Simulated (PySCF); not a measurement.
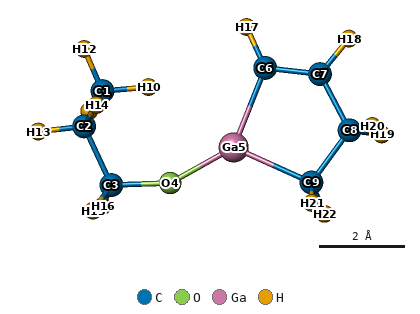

Fig. 1: The input geometry (ball-and-stick view, seen at a tilt; atoms are numbered from 1 in the order of the input). Sticks mark near contacts. Bond lengths as drawn: C–C 1.32 to 1.53 Å, C–Ga 2.02 to 2.06 Å, C–H 1.08 to 1.10 Å, C–O 1.41 Å and Ga–O 1.73 Å.

C7H13GaO: NMR shielding calculation

The run: NMR shielding calculation of C7H13GaO, SMILES CCC[O][Ga]1[CH]=CC[CH2]1. Method and program: GIAO PBE0/6-31G* NMR shielding, non-relativistic, gas phase (PySCF 2.14.0).

The geometry comes from this level: GFN2-xTB. Figures and captions count atoms from 1; the log counts them from 0 in places.

The program's output:
```
coarse grid: 80992 points
cycle   1  E = -2273.5032243928  dE =  4.800e-01  |g| = 9.448e-01  |ddm| = 4.286e+00
cycle   2  E = -2273.1806409136  dE =  3.226e-01  |g| = 1.604e+00  |ddm| = 2.067e+00
cycle   3  E = -2273.6605833026  dE = -4.799e-01  |g| = 2.726e-01  |ddm| = 1.433e+00
cycle   4  E = -2273.6773697513  dE = -1.679e-02  |g| = 5.584e-02  |ddm| = 2.966e-01
cycle   5  E = -2273.6779548387  dE = -5.851e-04  |g| = 1.653e-02  |ddm| = 5.766e-02
cycle   6  E = -2273.6779991262  dE = -4.429e-05  |g| = 4.774e-03  |ddm| = 1.644e-02
cycle   7  E = -2273.6780032738  dE = -4.148e-06  |g| = 1.404e-03  |ddm| = 4.569e-03
final grid: 172792 points
cycle   8  E = -2273.6780842081  dE =  1.042e-06  |g| = 2.493e-03  |ddm| = 4.371e-03
cycle   9  E = -2273.6780805424  dE =  3.666e-06  |g| = 4.489e-03  |ddm| = 6.603e-03
cycle  10  E = -2273.6780858361  dE = -5.294e-06  |g| = 1.509e-04  |ddm| = 4.207e-03
cycle  11  E = -2273.6780858406  dE = -4.483e-09  |g| = 1.703e-05  |ddm| = 1.451e-04
cycle  12  E = -2273.6780858406  dE = -5.730e-11  |g| = 4.586e-06  |ddm| = 2.033e-05
```

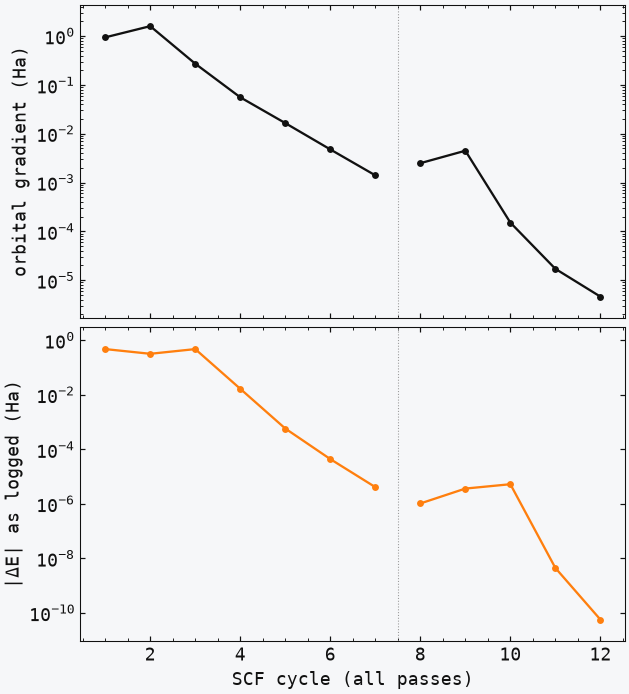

Fig. 2: Convergence of the self-consistent field: orbital gradient and size of the energy change against the SCF cycle. The dotted line marks the change from a coarse to the final integration grid. The first 7 cycles use a coarse grid, the final grid takes over at cycle 8, and the field converges after 12 cycles in all.

```
converged SCF energy = -2273.6780858406

GIAO shielding tensors (ppm)
atom      isotropic    diamagn.    paramagn.     s11        s22        s33       span
  0 C      182.894     248.892     -65.998    170.364    184.501    193.818     23.454
  1 C      165.411     244.755     -79.344    152.783    164.193    179.256     26.473
  2 C      125.266     235.506    -110.241    101.558    111.860    162.379     60.820
  3 O      236.622     392.570    -155.948    149.457    228.979    331.430    181.973
  4 Ga    1548.775    2643.566   -1094.792   1349.902   1601.668   1694.754    344.852
  5 C       72.087     251.759    -179.671    -21.365     48.001    189.625    210.990
  6 C       42.437     249.457    -207.020    -77.812     38.660    166.462    244.274
  7 C      166.098     242.220     -76.122    161.049    162.021    175.223     14.174
  8 C      191.217     244.754     -53.536    182.199    187.893    203.560     21.361
  9 H       30.387      31.813      -1.426     24.114     31.130     35.918     11.805
 10 H       31.534      30.726       0.808     27.957     28.731     37.914      9.956
 11 H       31.156      30.268       0.887     27.324     28.301     37.842     10.518
 12 H       30.686      29.546       1.140     25.886     29.132     37.039     11.152
 13 H       30.377      30.201       0.176     27.761     28.894     34.475      6.714
 14 H       27.593      28.016      -0.423     21.979     27.763     33.037     11.057
 15 H       27.967      28.678      -0.711     23.110     27.333     33.458     10.349
 16 H       26.022      29.199      -3.176     24.586     24.983     28.498      3.912
 17 H       24.695      27.800      -3.105     23.095     23.675     27.313      4.218
 18 H       29.890      28.045       1.845     24.129     28.812     36.729     12.600
 19 H       29.830      27.947       1.882     23.925     28.841     36.723     12.797
 20 H       32.008      30.041       1.967     25.841     29.610     40.573     14.731
 21 H       31.923      30.005       1.918     25.902     29.549     40.318     14.416
```

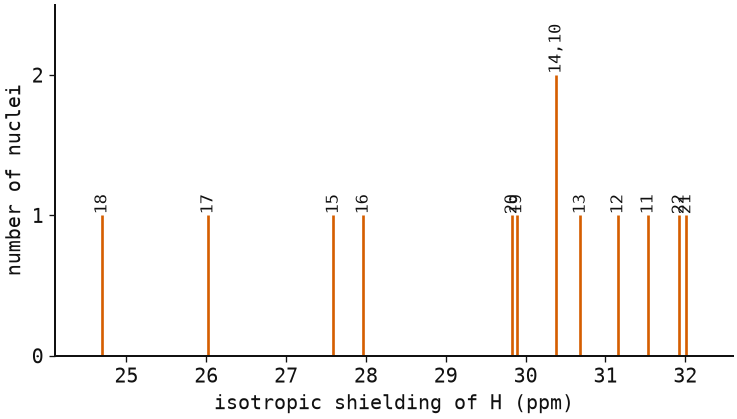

Fig. 3: Isotropic shieldings of the hydrogen nuclei in this fixed geometry, labelled by atom number; shielding grows to the right, so chemical shift grows to the left. The least shielded is H18 (24.7 ppm), the most shielded H21 (32.0 ppm).

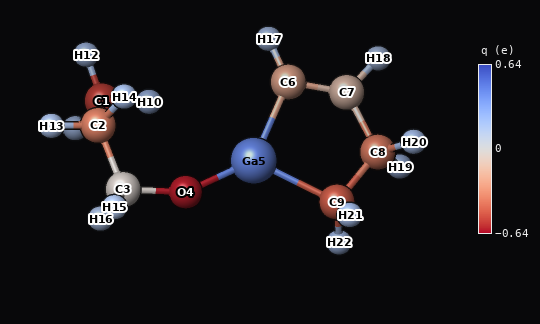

Fig. 4: Mulliken charges, as the colour of each atom (ball-and-stick view, seen at a tilt; atoms are numbered from 1 in the order of the input). By element: C −0.54 to −0.03, O −0.61, Ga +0.44 and H +0.15 to +0.20 e.

This output came from the following input.

Input:
```
{"job": {"xc": "PBE0", "basis": "6-31G*", "kind": "nmr", "pop": true}, "charge": 0, "multiplicity": 1}
C     -2.778413     0.961232     0.176682
C     -2.897801    -0.497513    -0.243465
C     -2.103209    -0.793623    -1.517457
O     -0.715685    -0.673844    -1.331473
Ga     0.678111    -0.249088    -0.402957
C      1.171812     0.556574     1.387932
C      2.495742     0.559418     1.399028
C      3.380293     0.054248     0.265418
C      2.649504    -0.532990    -0.941335
H     -1.726246     1.222441     0.324836
H     -3.190800     1.614115    -0.590048
H     -3.311562     1.137638     1.107975
H     -3.944744    -0.751699    -0.420844
H     -2.511981    -1.141228     0.552972
H     -2.315853    -1.818967    -1.848151
H     -2.412280    -0.102135    -2.311885
H      0.593866     0.930409     2.220189
H      3.072043     0.937298     2.238055
H      4.003211     0.901101    -0.038819
H      4.054941    -0.686715     0.704970
H      2.883995    -1.589479    -1.077018
H      2.914645    -0.017807    -1.865076
```

The first line tells a small driver script what to run in PySCF; the rest is the geometry in Å.

Launched with:
```bash
OMP_NUM_THREADS=1 python <driver script> task.json out
```

Key numbers:

- outcome: converged
- total energy: −2273.678086 hartree
- HOMO: −6.58 eV
- LUMO: −0.37 eV
- dipole moment: 0.55 D
- isotropic shielding, C: 42.4 to 191.2 ppm
- isotropic shielding, O: 236.6 ppm
- isotropic shielding, Ga: 1548.8 ppm
- isotropic shielding, H: 24.7 to 32.0 ppm
- hardware: 1 CPU thread, shared host
- wall time: 33 s
- peak memory: 0.88 GiB

Remarks:

Spin–orbit coupling is left out, which matters for the heavy atoms.

Hardware: one thread of Arm Neoverse V2. The machine was shared with other jobs.
